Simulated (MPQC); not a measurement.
# A workflow on doublet [MgCl2]+

We compute a single-point energy (doublet [MgCl2]+, UHF/pc-0), then the energy (singlet MgCl2, HF/pc-1), then the energy (doublet [MgCl2]+, UHF/pc-1), then the energy (singlet MgCl2, HF/pc-2), then a single-point energy (doublet [MgCl2]+, UHF/pc-2), then the energy (singlet MgCl2, HF/pc-3), then a single-point energy (doublet [MgCl2]+, UHF/pc-3) of Cl2Mg. 

Program for the calculation: MPQC 2.3.1.

1 further run of the same task is left out (set aside as unsound or not needed).

## (1) The structure to begin with

[MgCl2]+ has 3 atoms, charge +1, and is taken as a doublet. SMILES of the parent species: `[Cl][Mg][Cl]`. Geometry: a GFN2-xTB relaxation, a rough one for these elements and not checked as a minimum. That shape belongs to the parent species and isn't relaxed for this state.

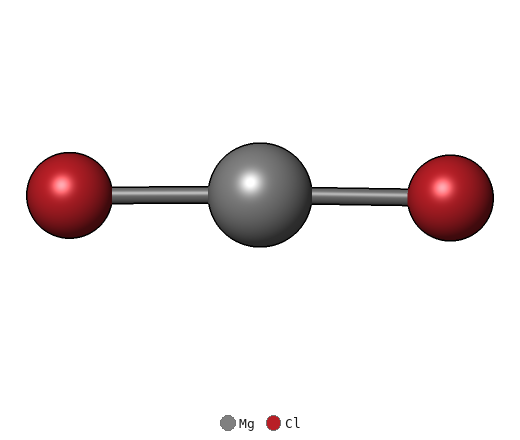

Viewed from a chosen angle; magnesium grey, chlorine red.

## (2) The energy at UHF/pc-0 (run 1)

run.in

```
% emacs should use -*- KeyVal -*- mode
molecule<Molecule>: (
  symmetry = c1
  unit = bohr
  { atoms geometry } = {
    Mg [ -0.02284679  -0.01317139  -0.00130391 ]
    Cl [ -0.01906734  -0.03084033   4.00616269 ]
    Cl [ 0.04189523   0.04401172  -4.00487768 ]
  }
)
basis<GaussianBasisSet>: (
  name = "pc-0"
  molecule = $:molecule
  basisdir = "."
  puream = yes
)
mpqc: (
  checkpoint = no
  savestate = no
  restart = no
  do_energy = yes
  do_gradient = no
  optimize = no
  mole<UHF>: (
    molecule = $:molecule
    basis = $:basis
    total_charge = 1
    multiplicity = 2
    memory = 1000000000
    print_evals = yes
    print_npa = yes
    maxiter = 70
    value_accuracy = 1e-08
    guess_wavefunction<UHF>: (
      molecule = $:molecule
      total_charge = 1
      multiplicity = 2
      memory = 1000000000
      value_accuracy = 1e-3
      basis<GaussianBasisSet>: (
        name = "STO-3G"
        molecule = $:molecule
      )
    )
  )
)
```

The basis set pc-0 is read from a file made from the Basis Set Exchange's data (not shown).

On the command line:

```console
$ mpqc run.in > run.out
```

The program printed:

```text
MPQC: Massively Parallel Quantum Chemistry
                                   Version 2.3.1

  Using IntegralV3 by default for molecular integrals evaluation

      USCF::init: total charge = 1

      alpha = [ 23 ]
      beta  = [ 22 ]

  USCF::init: total charge = 1

  alpha = [ 23 ]
  beta  = [ 22 ]

  Molecular formula Cl2Mg

  MPQC options:
    matrixkit     = <ReplSCMatrixKit>
    restart       = no
    checkpoint    = no
    savestate     = no
    do_energy     = yes
    do_gradient   = no
    optimize      = no
    write_pdb     = no
    print_mole    = yes
    print_timings = yes

  SCF::compute: energy accuracy = 1.0000000e-08

  nuclear repulsion energy =  137.9196757450

  Projecting guess wavefunction into the present basis set

[... 2 lines left out ...]
      nuclear repulsion energy =  137.9196757450
[... 13 lines left out ...]
      iter     6 energy = -1106.1345684098 delta = 5.09904e-03
[... 5 lines left out ...]
      iter    12 energy = -1106.1442803741 delta = 1.71764e-03
[... 25 lines left out ...]
  iter     2 energy = -1117.7675666221 delta = 4.79855e-02
[... 5 lines left out ...]
  iter     8 energy = -1117.7766029846 delta = 7.11315e-04
[... 6 lines left out ...]
  iter    64 energy = -1117.7773313641 delta = 4.03591e-07
[... 5 lines left out ...]
  iter    70 energy = -1117.7773313648 delta = 9.34317e-08
[... 1 line left out ...]
  <S^2>exact = 0.750000
  <S^2>      = 0.753076

  total scf energy = -1117.7773313648
ERROR: SC EXCEPTION RAISED:
terminate called after throwing an instance of 'sc::ToleranceExceeded'
```

Wall time 1.1 s (1 thread of Arm Neoverse V2, shared host); peak memory 0.081 GiB.

No converged result was reached.

## (3) Singlet neutral MgCl2: a single-point energy at HF/pc-1 (run 2)

run.in: that of step 2 with these lines changed.

```diff
@@ -11,3 +11,3 @@
 basis<GaussianBasisSet>: (
-  name = "pc-0"
+  name = "pc-1"
   molecule = $:molecule
@@ -23,7 +23,6 @@
   optimize = no
-  mole<UHF>: (
+  mole<CLHF>: (
     molecule = $:molecule
     basis = $:basis
-    total_charge = 1
-    multiplicity = 2
+    total_charge = 0
     memory = 1000000000
@@ -33,6 +32,5 @@
     value_accuracy = 1e-08
-    guess_wavefunction<UHF>: (
+    guess_wavefunction<CLHF>: (
       molecule = $:molecule
-      total_charge = 1
-      multiplicity = 2
+      total_charge = 0
       memory = 1000000000
```

The basis set pc-1 is read from a file made from the Basis Set Exchange's data (not shown).

On the command line:

```console
$ mpqc run.in > run.out
```

The program printed:

```text
MPQC: Massively Parallel Quantum Chemistry
[...]
      CLSCF::init: total charge = 0
[...]
      nbasis = 27
[...]
      iter     1 energy = -1105.5904745474 delta = 5.06853e-01
[...]
  LUMO is    24   A =   0.025568
  total scf energy = -1118.7152868982
Value of the MolecularEnergy: -1118.7152868982
[...]
      symmetry = c1
[...]
```

It took 3.3 s on 1 thread of Arm Neoverse V2, shared host; peak memory 0.081 GiB.

Runs 3 to 5 aren't shown in full; the table further down has their settings and results.

## (4) Singlet neutral MgCl2: the energy at HF/pc-3 (run 6)

run.in: that of step 3 with these lines changed.

```diff
@@ -11,3 +11,3 @@
 basis<GaussianBasisSet>: (
-  name = "pc-1"
+  name = "pc-3"
   molecule = $:molecule
```

The basis set pc-3 is read from a file made from the Basis Set Exchange's data (not shown).

On the command line:

```console
$ mpqc run.in > run.out
```

The program printed:

```text
MPQC: Massively Parallel Quantum Chemistry
[...]
      CLSCF::init: total charge = 0
[...]
      nbasis = 27
[...]
      iter     1 energy = -1105.5904745474 delta = 5.06853e-01
[...]
  LUMO is    24   A =   0.017403
  total scf energy = -1118.8146685397
Value of the MolecularEnergy: -1118.8146685397
[...]
      symmetry = c1
[...]
```

It took 2.2 min on 1 thread of Arm Neoverse V2, shared host; peak memory 0.51 GiB.

## (5) The energy at UHF/pc-3 (run 7)

run.in: that of step 4 with these lines changed.

```diff
@@ -23,6 +23,7 @@
   optimize = no
-  mole<CLHF>: (
+  mole<UHF>: (
     molecule = $:molecule
     basis = $:basis
-    total_charge = 0
+    total_charge = 1
+    multiplicity = 2
     memory = 1000000000
@@ -32,5 +33,6 @@
     value_accuracy = 1e-08
-    guess_wavefunction<CLHF>: (
+    guess_wavefunction<UHF>: (
       molecule = $:molecule
-      total_charge = 0
+      total_charge = 1
+      multiplicity = 2
       memory = 1000000000
```

The basis set pc-3 is read from a file made from the Basis Set Exchange's data (not shown).

On the command line:

```console
$ mpqc run.in > run.out
```

The program printed:

```text
MPQC: Massively Parallel Quantum Chemistry
                                   Version 2.3.1

  Using IntegralV3 by default for molecular integrals evaluation

      USCF::init: total charge = 1

      alpha = [ 23 ]
      beta  = [ 22 ]

  USCF::init: total charge = 1

  alpha = [ 23 ]
  beta  = [ 22 ]

  Molecular formula Cl2Mg

  MPQC options:
    matrixkit     = <ReplSCMatrixKit>
    restart       = no
    checkpoint    = no
    savestate     = no
    do_energy     = yes
    do_gradient   = no
    optimize      = no
    write_pdb     = no
    print_mole    = yes
    print_timings = yes

  SCF::compute: energy accuracy = 1.0000000e-08

  nuclear repulsion energy =  137.9196757450

  Projecting guess wavefunction into the present basis set

[... 2 lines left out ...]
      nuclear repulsion energy =  137.9196757450
[... 13 lines left out ...]
      iter     6 energy = -1106.1345684098 delta = 5.09904e-03
[... 5 lines left out ...]
      iter    12 energy = -1106.1442803741 delta = 1.71764e-03
[... 25 lines left out ...]
  iter     2 energy = -1118.3394677924 delta = 1.51144e-02
[... 5 lines left out ...]
  iter     8 energy = -1118.3808501222 delta = 1.47485e-04
[... 6 lines left out ...]
  iter    64 energy = -1118.3818033114 delta = 2.89539e-07
[... 5 lines left out ...]
  iter    70 energy = -1118.3818033102 delta = 6.86009e-08
[... 1 line left out ...]
  <S^2>exact = 0.750000
  <S^2>      = 0.763453

  total scf energy = -1118.3818033102
ERROR: SC EXCEPTION RAISED:
terminate called after throwing an instance of 'sc::ToleranceExceeded'
```

It took 9.4 min on 1 thread of Arm Neoverse V2, shared host; peak memory 0.51 GiB.

No converged result was reached.

## (6) All runs side by side

```csv
run,level,partner,energy (Eh),wall time
1,UHF/pc-0,cation,not converged,1.1 s
2,HF/pc-1,base,-1118.715287,3.3 s
3,UHF/pc-1,cation,not converged,9.6 s
4,HF/pc-2,base,-1118.798693,17 s
5,UHF/pc-2,cation,not converged,67 s
6,HF/pc-3,base,-1118.814669,2.2 min
7,UHF/pc-3,cation,not converged,9.4 min
```

## (7) Outcome

| quantity | value |
| --- | --- |
| singlet neutral MgCl2, run 6: total energy | -1118.81467 Eh |
| singlet neutral MgCl2, run 6: HOMO energy | -12.33 eV |
| singlet neutral MgCl2, run 6: LUMO energy | 0.47 eV |
| singlet neutral MgCl2, run 6: HOMO–LUMO gap | 12.80 eV |

**Reading.** The HOMO–LUMO gap runs from 12.80 eV (HF/pc-3) to 13.11 eV (HF/pc-2). All runs together took 13 min, the longest 9.4 min. 4 of the 7 runs did not end normally.
